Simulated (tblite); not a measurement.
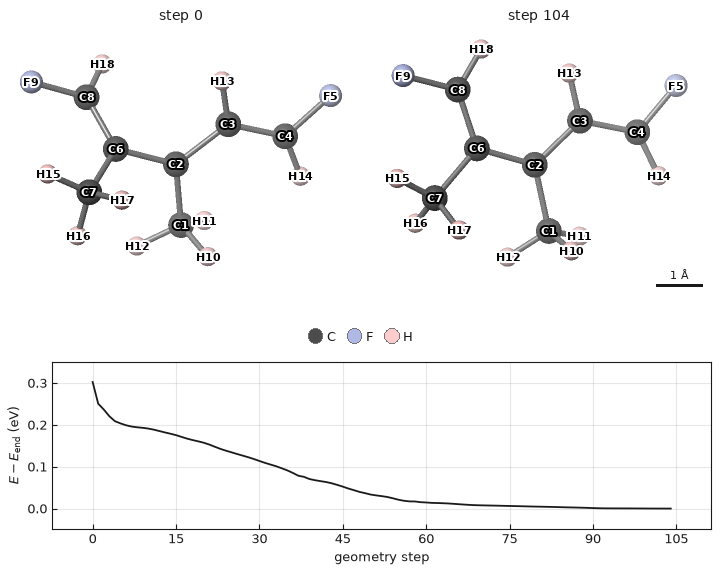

First and last geometry of a relaxation of C$_{7}$H$_{9}$F$_{2}$ (multiplicity 2), with the history of the run. Style: ball-and-stick. Shown at a tilt.

Computed with GFN2-xTB geometry optimisation, gas phase (tblite). 

Read the history and describe the run.

It converged. The energy falls by 0.302 eV in 104 geometry steps. H18 moves most after the best rigid fit: 1.06 Å. Largest moves by element: H 1.06 Å, F 0.79 Å, C 0.61 Å. Near-neighbour distances that change, for instance: C2–C6 1.463 → 1.424 Å, C2–C3 1.446 → 1.411 Å, C1–H11 1.105 → 1.086 Å, C6–C8 1.348 → 1.356 Å. Bond angles that change, for instance: C7–C6–C8 121.6° → 118.0°, C1–C2–C6 116.2° → 119.1°, H11–C1–H12 106.0° → 108.2°. Among other motions, groups turn about C2–C6 by about 50°. Cost: 1.1 s on 1 thread of Arm Neoverse N1, on a shared host.
